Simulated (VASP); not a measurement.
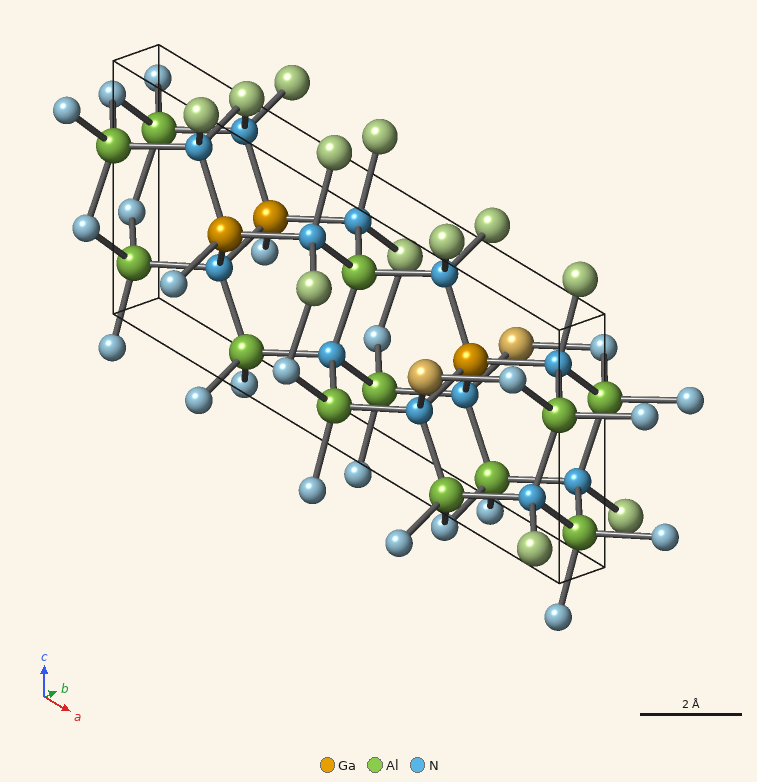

*The input geometry (ball-and-stick view of the cell 2 times as large as that of the calculation, set on its symmetry axes, seen slightly off an axis; neighbours outside the cell are drawn fainter).*

Run report: Al3GaN4, band-structure run (part 1 of 2)

- system: Al3GaN4 (Cm, 8 atoms in the cell)
- method: Kohn-Sham DFT of a periodic cell, PBEsol, VASP PAW PBE potentials, recommended, no spin polarisation (VASP 6.6.1)

**INCAR**
```
PREC = Accurate
ENCUT = 200
EDIFF = 1E-6
ISMEAR = 0
SIGMA = 0.02
LREAL = False
LASPH = True
NELM = 80
ALGO = Fast
ISIF = 2
LWAVE = False
LCHARG = False
GGA = PS
NBANDS = 31
KPAR = 2
```

**KPOINTS**
```
Automatic mesh
0
Gamma
  8 5 8
```

**KPOINTS_OPT**
```
path GXLTWRX1ZGYSW,L1Y,Y1Z
15
line-mode
reciprocal
 0.0000000000  0.0000000000  0.0000000000  G
 0.5486100863  0.0000000000 -0.2743050432  X

 0.5486100863  0.0000000000 -0.2743050432  X
 0.5486100863 -0.3541697426 -0.0972201718  L

 0.5486100863 -0.3541697426 -0.0972201718  L
 0.5000000000 -0.5000000000  0.0000000000  T

 0.5000000000 -0.5000000000  0.0000000000  T
 0.5000000000 -0.5000000000 -0.2500000000  W

 0.5000000000 -0.5000000000 -0.2500000000  W
 0.5000000000  0.0000000000 -0.5000000000  R

 0.5000000000  0.0000000000 -0.5000000000  R
 0.4513899137  0.0000000000 -0.7256949568  X1

 0.4513899137  0.0000000000 -0.7256949568  X1
 0.0000000000  0.0000000000 -0.5000000000  Z

 0.0000000000  0.0000000000 -0.5000000000  Z
 0.0000000000  0.0000000000  0.0000000000  G

 0.0000000000  0.0000000000  0.0000000000  G
 0.0000000000 -0.6458302574  0.3229151287  Y

 0.0000000000 -0.6458302574  0.3229151287  Y
 0.0000000000 -0.5000000000  0.0000000000  S

 0.0000000000 -0.5000000000  0.0000000000  S
 0.5000000000 -0.5000000000 -0.2500000000  W

 0.4513899137 -0.6458302574  0.0972201718  L1
 0.0000000000 -0.6458302574  0.3229151287  Y

 0.0000000000 -0.3541697426 -0.3229151287  Y1
 0.0000000000  0.0000000000 -0.5000000000  Z
```

**POSCAR**
```
Al3GaN4                                 
1.0
   -2.9257470680      0.0000000000      0.0000000002
   -0.0000000000      5.0656593850     -0.0021352948
    1.4628735297     -2.5308815323     -4.6571823301
  Ga              Al              N             
     1     3     4
Direct
     0.7487973732936233    0.4172025247141453    0.4975947665863326
     0.2519702249053218    0.9176878918022107    0.5039404698093066
     0.9989514874194200    0.3342133426267077    0.9979029548391516
     0.5041562843227618    0.8353941120691153    0.0083125486465856
     0.5534419457524806    0.2213715340426907    0.1068838914932406
     0.0608253352300590    0.7256874465973160    0.1216506904606841
     0.8082234004031368    0.1371441201502193    0.6164468008103692
     0.3136339386732052    0.6512990179975888    0.6272678773543194
```

Hardware: 2 threads of Intel Xeon (Granite Rapids), 192 GiB of memory available, shared host.

Launch command:
```bash
cat potpaw_PBE.64/Ga_d/POTCAR potpaw_PBE.64/Al/POTCAR potpaw_PBE.64/N/POTCAR > POTCAR
mpirun -np 2 vasp_std > vasp.out
```

**OSZICAR**
```
N       E                     dE             d eps       ncg     rms          rms(c)
DAV:   1     0.162114959800E+03    0.16211E+03   -0.11144E+04  6245   0.842E+02
DAV:   2    -0.467283659300E+02   -0.20884E+03   -0.19718E+03  6550   0.252E+02
DAV:   3    -0.622514310242E+02   -0.15523E+02   -0.15427E+02  7047   0.676E+01
DAV:   4    -0.624789418335E+02   -0.22751E+00   -0.22725E+00  7321   0.870E+00
DAV:   5    -0.624829572063E+02   -0.40154E-02   -0.40149E-02  7059   0.104E+00    0.181E+01
RMM:   6    -0.574691394752E+02    0.50138E+01   -0.82642E+00  8150   0.131E+01    0.105E+01
RMM:   7    -0.570346776678E+02    0.43446E+00   -0.32131E+00  8760   0.703E+00    0.501E+00
RMM:   8    -0.569377082170E+02    0.96969E-01   -0.47927E-01  7865   0.353E+00    0.753E-01
RMM:   9    -0.569129233365E+02    0.24785E-01   -0.41199E-02  8998   0.118E+00    0.295E-01
RMM:  10    -0.569139512657E+02   -0.10279E-02   -0.33266E-02  8004   0.766E-01    0.229E-01
RMM:  11    -0.569128510455E+02    0.11002E-02   -0.50753E-03  8697   0.392E-01    0.582E-02
RMM:  12    -0.569128365872E+02    0.14458E-04   -0.48992E-04  9180   0.135E-01    0.198E-02
RMM:  13    -0.569128368404E+02   -0.25317E-06   -0.88803E-05  9224   0.506E-02    0.861E-03
RMM:  14    -0.569128384564E+02   -0.16160E-05   -0.24769E-05  8388   0.260E-02    0.451E-03
RMM:  15    -0.569128384538E+02    0.25707E-08   -0.38393E-06  6642   0.118E-02
   1 F= -.56912838E+02 E0= -.56912838E+02  d E =-.125231E-21
       N       E                     dE             ncg
DAV:   1     0.208051774247E+05   -0.71222E+05     6398
DAV:   2     0.276540287812E+04   -0.18040E+05     6439
DAV:   3     0.140281434677E+04   -0.13626E+04     7066
DAV:   4     0.138306425194E+04   -0.19750E+02     7031
DAV:   5     0.138268779777E+04   -0.37645E+00     7192
DAV:   6     0.138266845059E+04   -0.19347E-01     8726
DAV:   7     0.138266835285E+04   -0.97741E-04     7025
DAV:   8     0.138266835017E+04   -0.26883E-05     5181
DAV:   9     0.138266834999E+04   -0.17801E-06     4696
       N       E                     dE             ncg
DAV:   1     0.233644380686E+05   -0.24516E+05     6247
DAV:   2     0.383152581671E+04   -0.19533E+05     6600
DAV:   3     0.238247208420E+04   -0.14491E+04     7052
DAV:   4     0.236066905866E+04   -0.21803E+02     7311
DAV:   5     0.236030089796E+04   -0.36816E+00     6997
DAV:   6     0.236028094289E+04   -0.19955E-01     8877
DAV:   7     0.236028081529E+04   -0.12760E-03     6971
DAV:   8     0.236028081349E+04   -0.17988E-05     5552
DAV:   9     0.236028081334E+04   -0.15553E-06     4542
       N       E                     dE             ncg
DAV:   1     0.445409627538E+05   -0.17072E+04      609
DAV:   2     0.426324913324E+05   -0.19085E+04      666
DAV:   3     0.424938627354E+05   -0.13863E+03      650
DAV:   4     0.424917708538E+05   -0.20919E+01      732
DAV:   5     0.424917390872E+05   -0.31767E-01      643
DAV:   6     0.424917375525E+05   -0.15347E-02      876
DAV:   7     0.424917375459E+05   -0.66258E-05      615
DAV:   8     0.424917375456E+05   -0.21358E-06      588
```

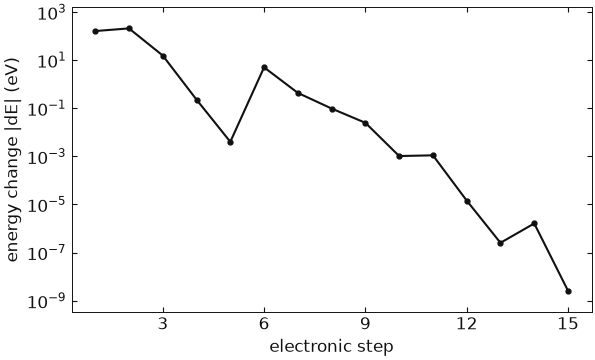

*Convergence of the self-consistent field: energy change |dE| against the electronic step.*

It takes 15 electronic steps. The density is held fixed in the first few steps, and dE rises again when its update begins.

**Parts of OUTCAR**
```
PREC = Accurate
   ENCUT = 200
   EDIFF = 1E-6
   ISMEAR = 0
   LREAL = False
   LASPH = True
   NELM = 80
   ISIF = 2
   GGA = PS

 ion  position               nearest neighbor table
   1  0.749  0.417  0.498-   8 1.80   8 1.80   7 1.81   5 1.82   4 2.85   3 2.88   3 2.88   3 2.88
                             4 2.91   4 2.91   2 2.91   2 2.91   2 2.94   2 2.94
   2  0.252  0.918  0.504-   8 1.76   7 1.76   7 1.76   6 1.78   4 2.86   4 2.86   3 2.86   3 2.86
                             3 2.89   4 2.90   1 2.91   1 2.91   1 2.94   1 2.94
   3  0.999  0.334  0.998-   5 1.77   5 1.77   6 1.77   7 1.78   2 2.86   2 2.86   1 2.88   1 2.88
                             1 2.88   2 2.89   4 2.91   4 2.91   4 2.94   4 2.94
   4  0.504  0.835  0.008-   5 1.77   6 1.77   6 1.77   8 1.78   1 2.85   2 2.86   2 2.86   2 2.90
                             3 2.91   3 2.91   1 2.91   1 2.91   3 2.94   3 2.94
   5  0.553  0.221  0.107-   3 1.77   3 1.77   4 1.77   1 1.82
   6  0.061  0.726  0.122-   3 1.77   4 1.77   4 1.77   2 1.78
   7  0.808  0.137  0.616-   2 1.76   2 1.76   3 1.78   1 1.81
   8  0.314  0.651  0.627-   2 1.76   4 1.78   1 1.80   1 1.80

  LATTYP: Found a base centered monoclinic cell.
 ALAT       =    10.6008883751
 B/A-ratio  =     0.2759907438
 C/A-ratio  =     0.4778523889
 COS(beta)  =    -0.4771143900

  Lattice vectors:

 A1 = (   1.4628735297,  -2.5308815323,  -4.6571823301)
 A2 = (  -1.4628735383,  -2.5308815323,  -4.6571823299)
 A3 = (   0.0000000000,   5.0656593850,  -0.0021352948)

Analysis of symmetry for initial positions (statically):
=====================================================================
 Subroutine PRICEL returns:
 Original cell was already a primitive cell.

 Routine SETGRP: Setting up the symmetry group for a
 base centered monoclinic supercell.

 Subroutine GETGRP returns: Found  2 space group operations
 (whereof  2 operations were pure point group operations)
 out of a pool of  4 trial point group operations.

The static configuration has the point symmetry C_1h.

Analysis of symmetry for dynamics (positions and initial velocities):
=====================================================================
 Subroutine PRICEL returns:
 Original cell was already a primitive cell.

 Routine SETGRP: Setting up the symmetry group for a
 base centered monoclinic supercell.

 Subroutine GETGRP returns: Found  2 space group operations
 (whereof  2 operations were pure point group operations)
 out of a pool of  4 trial point group operations.

The dynamic configuration has the point symmetry C_1h.

 Subroutine INISYM returns: Found  2 space group operations
 (whereof  2 operations are pure point group operations),
 and found     1 'primitive' translations

----------------------------------------------------------------------------------------

                                     Primitive cell

  volume of cell :      69.0392

  direct lattice vectors                    reciprocal lattice vectors
    -2.925747068  0.000000000  0.000000000    -0.341793045 -0.000045245 -0.107336465
     0.000000000  5.065659385 -0.002135295    -0.000000000  0.197362457 -0.107253906
     1.462873530 -2.530881532 -4.657182330    -0.000000000 -0.000090490 -0.214672931

  length of vectors
     2.925747068  5.065659835  5.498609602     0.358250757  0.224622661  0.214672950

  position of ions in fractional coordinates (direct lattice)
     0.748797373  0.417202525  0.497594767
     0.251970225  0.917687892  0.503940470
     0.998951487  0.334213343  0.997902955
     0.504156284  0.835394112  0.008312549
     0.553441946  0.221371534  0.106883891
     0.060825335  0.725687447  0.121650690
     0.808223400  0.137144120  0.616446801
     0.313633939  0.651299018  0.627267877

  ion indices of the primitive-cell ions
   primitive index   ion index
                 1           1
                 2           2
                 3           3
                 4           4
                 5           5
                 6           6
                 7           7
                 8           8

----------------------------------------------------------------------------------------

 KPOINTS: Automatic mesh

Automatic generation of k-mesh.
 Grid dimensions read from file:
 generate k-points for:    8    5    8

 Generating k-lattice:

  Cartesian coordinates                     Fractional coordinates (reciprocal lattice)
    -0.042724131 -0.000005656 -0.013417058     0.125000000 -0.000000000  0.000000000
    -0.000000000  0.039472491 -0.021450781     0.000000000  0.200000000 -0.000000000
    -0.000000000 -0.000011311 -0.026834116     0.000000000  0.000000000  0.125000000

  Length of vectors
     0.044781345  0.044924532  0.026834119

  Shift w.r.t. Gamma in fractional coordinates (k-lattice)
     0.000000000  0.000000000  0.000000000

 Subroutine IBZKPT returns following result:
 ===========================================

 Found     93 irreducible k-points:

 Following reciprocal coordinates:
            Coordinates               Weight
  0.000000  0.000000  0.000000      1.000000
  0.125000 -0.000000 -0.000000      4.000000
  0.250000 -0.000000 -0.000000      4.000000
  0.375000 -0.000000 -0.000000      4.000000
  0.500000 -0.000000 -0.000000      2.000000
  0.000000  0.200000  0.000000      2.000000
  0.125000  0.200000 -0.000000      4.000000
  0.250000  0.200000  0.000000      4.000000
  0.375000  0.200000 -0.000000      4.000000
  0.500000  0.200000 -0.000000      4.000000
 -0.375000  0.200000 -0.000000      4.000000
 -0.250000  0.200000  0.000000      4.000000
 -0.125000  0.200000  0.000000      4.000000
  0.000000  0.400000  0.000000      2.000000
  0.125000  0.400000 -0.000000      4.000000
  0.250000  0.400000 -0.000000      4.000000
  0.375000  0.400000 -0.000000      4.000000
  0.500000  0.400000 -0.000000      4.000000
 -0.375000  0.400000 -0.000000      4.000000
 -0.250000  0.400000  0.000000      4.000000
 -0.125000  0.400000  0.000000      4.000000
  0.000000 -0.000000  0.125000      2.000000
  0.125000 -0.000000  0.125000      4.000000
  0.250000 -0.000000  0.125000      4.000000
 [... further k-points ...]
```

The PBEsol band structure behind this (8 atoms in its input) needed 26 s on 2 MPI ranks of Intel Xeon 6975P-C (Granite Rapids). The machine was shared with other jobs.
